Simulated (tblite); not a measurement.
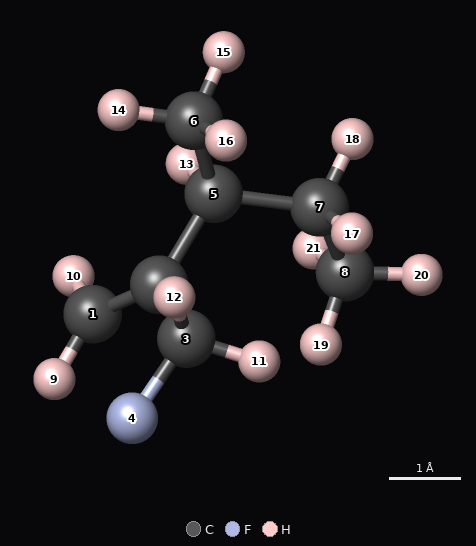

**Figure 1.** The structure as given in the input (ball-and-stick view, seen at a tilt; atoms are numbered from 1 in the order of the input).

## Run report: C7H13F, geometry relaxation

C7H13F, computed with GFN2-xTB geometry optimisation, gas phase (tblite 0.8.0).

Log
```
step      E/eV     max force
  0    -716.36948    0.904
  1    -716.40283    0.483
  2    -716.40912    0.370
  3    -716.41343    0.125
  4    -716.41693    0.117
  5    -716.41926    0.122
  6    -716.42087    0.107
  7    -716.42216    0.090
  8    -716.42307    0.067
  9    -716.42364    0.050
 10    -716.42408    0.044
 11    -716.42456    0.053
 12    -716.42514    0.054
 13    -716.42573    0.052
 14    -716.42625    0.045
 15    -716.42670    0.059
 16    -716.42709    0.053
 17    -716.42741    0.044
 18    -716.42762    0.032
 19    -716.42779    0.030
 20    -716.42798    0.036
 21    -716.42824    0.039
 22    -716.42856    0.039
 23    -716.42888    0.042
 24    -716.42915    0.047
 25    -716.42934    0.040
 26    -716.42947    0.023
 27    -716.42955    0.019
 28    -716.42962    0.022
 29    -716.42972    0.027
 30    -716.42983    0.025
 31    -716.42994    0.021
 32    -716.43003    0.025
 33    -716.43010    0.026
 34    -716.43019    0.030
 35    -716.43027    0.025
 36    -716.43036    0.018
 37    -716.43045    0.021
 38    -716.43052    0.026
 39    -716.43058    0.019
 40    -716.43062    0.016
 41    -716.43065    0.017
 42    -716.43069    0.017
 43    -716.43073    0.017
 44    -716.43077    0.013
 45    -716.43079    0.010
 46    -716.43081    0.012
 47    -716.43082    0.012
 48    -716.43083    0.007
```

Trajectory as extended XYZ (Å, eV, eV/Å), 5 of the 49 frames kept, from step=0 to step=48
```
21
Properties=species:S:1:pos:R:3:forces:R:3 step=0 energy=-716.36948
C    -1.1263    0.1756   -2.0141   -0.5020   0.1300   0.7400
C    -0.8122    0.3525   -0.7288    0.6020  -0.3370  -0.3980
C    -1.8544    0.5061    0.3505   -0.0300   0.1300  -0.5500
F    -3.1224    0.4685   -0.1856    0.0330  -0.0370   0.1350
C     0.6522    0.3815   -0.2777   -0.1900   0.1970  -0.1680
C     1.0195    1.7542    0.2880    0.0780   0.4090   0.6220
C     1.0339   -0.7271    0.7083   -0.1000  -0.0370   0.5490
C     0.8161   -2.1295    0.1692   -0.3950  -0.4290  -0.0150
H    -2.1689    0.1489   -2.3311    0.4140   0.0250   0.0820
H    -0.3871    0.0601   -2.7827    0.0880  -0.0060   0.0110
H    -1.7990   -0.2915    1.0879    0.0210  -0.2150   0.1070
H    -1.7691    1.4709    0.8541    0.0620   0.1320   0.0470
H     1.2796    0.2441   -1.1642   -0.1440  -0.0830  -0.1330
H     0.7549    2.5594   -0.4025   -0.0770  -0.2060   0.0990
H     2.1015    1.8273    0.4641   -0.2930  -0.1340  -0.0660
H     0.5249    1.9441    1.2607    0.1890  -0.1160  -0.5360
H     0.4795   -0.6129    1.6542    0.0560   0.0330  -0.2680
H     2.0943   -0.6352    0.9687   -0.0630   0.1760  -0.1230
H    -0.2517   -2.3307   -0.0061    0.3700   0.1190  -0.0020
H     1.1773   -2.8762    0.8884   -0.0710   0.2240  -0.2010
H     1.3485   -2.2732   -0.7706   -0.0470   0.0240   0.0690
21
Properties=species:S:1:pos:R:3:forces:R:3 step=12 energy=-716.42514
C    -1.1218    0.1727   -1.9954   -0.0180  -0.0020   0.0170
C    -0.7863    0.3320   -0.7256   -0.0010  -0.0100   0.0500
C    -1.8343    0.5004    0.3412    0.0010   0.0090   0.0000
F    -3.1055    0.4619   -0.1787    0.0260  -0.0050   0.0450
C     0.6564    0.3825   -0.2819   -0.0100  -0.0430  -0.0260
C     1.0144    1.7542    0.2961    0.0020  -0.0040   0.0040
C     1.0263   -0.7226    0.7170    0.0040   0.0200   0.0380
C     0.8017   -2.1253    0.1669   -0.0200   0.0120   0.0040
H    -2.1525    0.1554   -2.3061    0.0330  -0.0150  -0.0400
H    -0.3758    0.0565   -2.7623   -0.0290  -0.0050  -0.0240
H    -1.7821   -0.3019    1.0880    0.0090   0.0220  -0.0280
H    -1.7369    1.4718    0.8419    0.0040  -0.0280  -0.0040
H     1.2625    0.2285   -1.1803    0.0390   0.0080  -0.0190
H     0.7321    2.5426   -0.3960   -0.0270   0.0320  -0.0100
H     2.0864    1.8132    0.4642    0.0370   0.0140   0.0000
H     0.5165    1.9243    1.2471   -0.0220  -0.0020   0.0080
H     0.4613   -0.5921    1.6419   -0.0190  -0.0040   0.0080
H     2.0835   -0.6036    0.9652    0.0120  -0.0130   0.0090
H    -0.2531   -2.3077   -0.0212   -0.0190   0.0200  -0.0210
H     1.1578   -2.8687    0.8769   -0.0100  -0.0020  -0.0080
H     1.3405   -2.2572   -0.7683    0.0090  -0.0020  -0.0050
21
Properties=species:S:1:pos:R:3:forces:R:3 step=24 energy=-716.42915
C    -1.1165    0.1594   -1.9989    0.0030   0.0030   0.0060
C    -0.7758    0.3260   -0.7311    0.0000  -0.0090  -0.0020
C    -1.8110    0.4935    0.3466   -0.0220   0.0000   0.0030
F    -3.0908    0.4538   -0.1464   -0.0250  -0.0100  -0.0390
C     0.6654    0.3834   -0.2836    0.0200   0.0100   0.0000
C     1.0084    1.7604    0.2942   -0.0040   0.0060  -0.0020
C     1.0221   -0.7192    0.7231    0.0040  -0.0060   0.0080
C     0.7847   -2.1149    0.1611   -0.0070  -0.0010  -0.0110
H    -2.1464    0.1359   -2.3105   -0.0030  -0.0080   0.0040
H    -0.3779    0.0427   -2.7735    0.0000  -0.0010   0.0180
H    -1.7463   -0.3099    1.0892    0.0120  -0.0020   0.0160
H    -1.7076    1.4633    0.8459    0.0140   0.0070   0.0210
H     1.2813    0.2267   -1.1750    0.0170   0.0180  -0.0190
H     0.7039    2.5474   -0.3920    0.0080  -0.0050  -0.0020
H     2.0814    1.8395    0.4562   -0.0140   0.0010  -0.0090
H     0.5107    1.9189    1.2480    0.0120  -0.0030   0.0060
H     0.4474   -0.5853    1.6408   -0.0160  -0.0010   0.0210
H     2.0769   -0.6126    0.9849    0.0200   0.0040  -0.0100
H    -0.2695   -2.2700   -0.0538   -0.0120  -0.0070  -0.0110
H     1.1098   -2.8739    0.8692   -0.0130   0.0140   0.0020
H     1.3408   -2.2481   -0.7641    0.0060  -0.0110   0.0010
21
Properties=species:S:1:pos:R:3:forces:R:3 step=36 energy=-716.43036
C    -1.1127    0.1509   -1.9933    0.0020   0.0000   0.0040
C    -0.7706    0.3254   -0.7271   -0.0040   0.0050   0.0060
C    -1.8080    0.4891    0.3502   -0.0120   0.0020  -0.0050
F    -3.0850    0.4444   -0.1512   -0.0130   0.0000  -0.0010
C     0.6715    0.3900   -0.2832   -0.0050  -0.0070   0.0040
C     1.0097    1.7678    0.2958   -0.0020  -0.0150  -0.0070
C     1.0232   -0.7185    0.7198    0.0090   0.0090  -0.0020
C     0.7741   -2.1120    0.1545   -0.0010   0.0160   0.0080
H    -2.1428    0.1180   -2.3034    0.0020  -0.0050  -0.0020
H    -0.3729    0.0353   -2.7664    0.0010  -0.0010  -0.0030
H    -1.7435   -0.3141    1.0939    0.0070   0.0060  -0.0080
H    -1.7089    1.4587    0.8522    0.0040  -0.0060  -0.0030
H     1.2892    0.2409   -1.1759   -0.0120  -0.0050   0.0080
H     0.6938    2.5517   -0.3891    0.0070   0.0010   0.0130
H     2.0838    1.8533    0.4454   -0.0110   0.0050   0.0050
H     0.5203    1.9223    1.2548    0.0140  -0.0040  -0.0070
H     0.4489   -0.5832    1.6389    0.0120  -0.0010  -0.0100
H     2.0797   -0.6210    0.9796    0.0040   0.0020  -0.0010
H    -0.2785   -2.2534   -0.0798    0.0070   0.0040  -0.0040
H     1.0736   -2.8707    0.8743   -0.0060  -0.0010  -0.0150
H     1.3463   -2.2578   -0.7594   -0.0040  -0.0050   0.0170
21
Properties=species:S:1:pos:R:3:forces:R:3 step=48 energy=-716.43083
C    -1.1113    0.1448   -1.9916    0.0010   0.0000  -0.0030
C    -0.7715    0.3258   -0.7257   -0.0040  -0.0030  -0.0010
C    -1.8105    0.4878    0.3500    0.0000   0.0010  -0.0020
F    -3.0875    0.4405   -0.1517    0.0010   0.0000   0.0020
C     0.6712    0.3923   -0.2827   -0.0060   0.0010  -0.0030
C     1.0112    1.7683    0.2977   -0.0010   0.0020   0.0020
C     1.0277   -0.7160    0.7183    0.0020  -0.0010  -0.0020
C     0.7700   -2.1074    0.1531   -0.0020  -0.0020   0.0000
H    -2.1406    0.1056   -2.3039    0.0040   0.0020   0.0030
H    -0.3695    0.0296   -2.7630   -0.0030  -0.0020  -0.0020
H    -1.7431   -0.3158    1.0929    0.0000   0.0040   0.0010
H    -1.7126    1.4571    0.8524    0.0010  -0.0010   0.0000
H     1.2854    0.2433   -1.1774    0.0030   0.0000   0.0030
H     0.6907    2.5559   -0.3803   -0.0030   0.0010   0.0000
H     2.0857    1.8561    0.4416    0.0020  -0.0040   0.0020
H     0.5290    1.9179    1.2608   -0.0010   0.0000   0.0030
H     0.4601   -0.5798    1.6412   -0.0010   0.0020  -0.0040
H     2.0859   -0.6206    0.9715    0.0060  -0.0010  -0.0020
H    -0.2807   -2.2348   -0.0960   -0.0020  -0.0020  -0.0010
H     1.0490   -2.8704    0.8760    0.0010   0.0020   0.0020
H     1.3523   -2.2629   -0.7523    0.0020   0.0010   0.0020
```

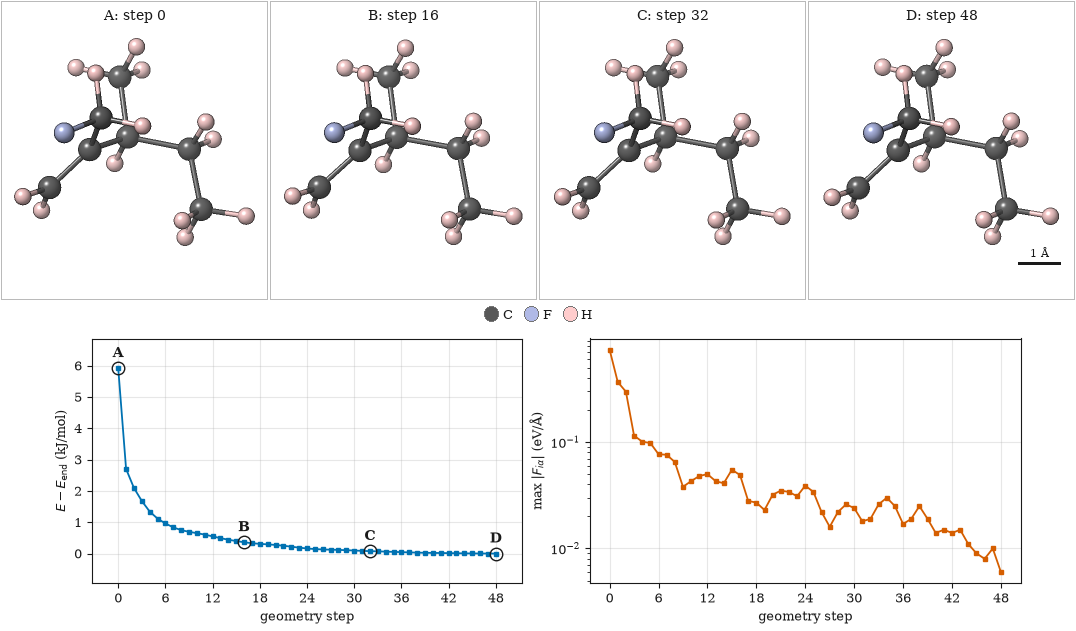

**Figure 2.** Frames of the relaxation (ball-and-stick view, seen at a tilt) above the curves, on which the letters mark them (steps are counted from 0).

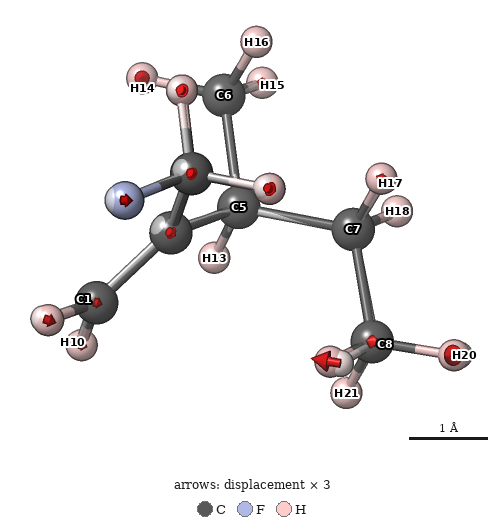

**Figure 3.** Start (faint) and end (solid) with the displacements as red arrows, magnified 3 times (ball-and-stick view, seen at a tilt). The two geometries are laid on each other by the best rigid fit. Over 48 geometry steps the energy falls by 5.92 kJ/mol. The largest force component goes from 0.74 to 0.006 eV/Å. The largest move after the best rigid fit is that of H19, 0.13 Å. Largest moves by element: H 0.13 Å, F 0.06 Å, C 0.05 Å. Among the contacts that change: C2–C5 1.533 → 1.511 Å, C6–H16 1.108 → 1.087 Å, C1–H9 1.090 → 1.076 Å, C1–C2 1.335 → 1.323 Å. (Atoms are counted from 1 in the order of the input.)

This output came from the following input.

The input
```
{"job": {"kind": "relax", "xc": "GFN2-xTB", "basis": "xTB"}, "charge": 0, "multiplicity": 1}
C     -1.126300     0.175600    -2.014100
C     -0.812200     0.352500    -0.728800
C     -1.854400     0.506100     0.350500
F     -3.122400     0.468500    -0.185600
C      0.652200     0.381500    -0.277700
C      1.019500     1.754200     0.288000
C      1.033900    -0.727100     0.708300
C      0.816100    -2.129500     0.169200
H     -2.168900     0.148900    -2.331100
H     -0.387100     0.060100    -2.782700
H     -1.799000    -0.291500     1.087900
H     -1.769100     1.470900     0.854100
H      1.279600     0.244100    -1.164200
H      0.754900     2.559400    -0.402500
H      2.101500     1.827300     0.464100
H      0.524900     1.944100     1.260700
H      0.479500    -0.612900     1.654200
H      2.094300    -0.635200     0.968700
H     -0.251700    -2.330700    -0.006100
H      1.177300    -2.876200     0.888400
H      1.348500    -2.273200    -0.770600
```

The first line tells a small driver script what to run in tblite; the rest is the geometry in Å.

Run as:
```bash
OMP_NUM_THREADS=1 python <driver script> task.json out
```

Key numbers

```csv
quantity,value
outcome,converged
total energy,−716.4308 eV
hardware,"1 CPU thread, shared host"
wall time,0.53 s
peak memory,0.18 GiB
```

Hardware used: one thread of Arm Neoverse N1. The machine was shared with other jobs.
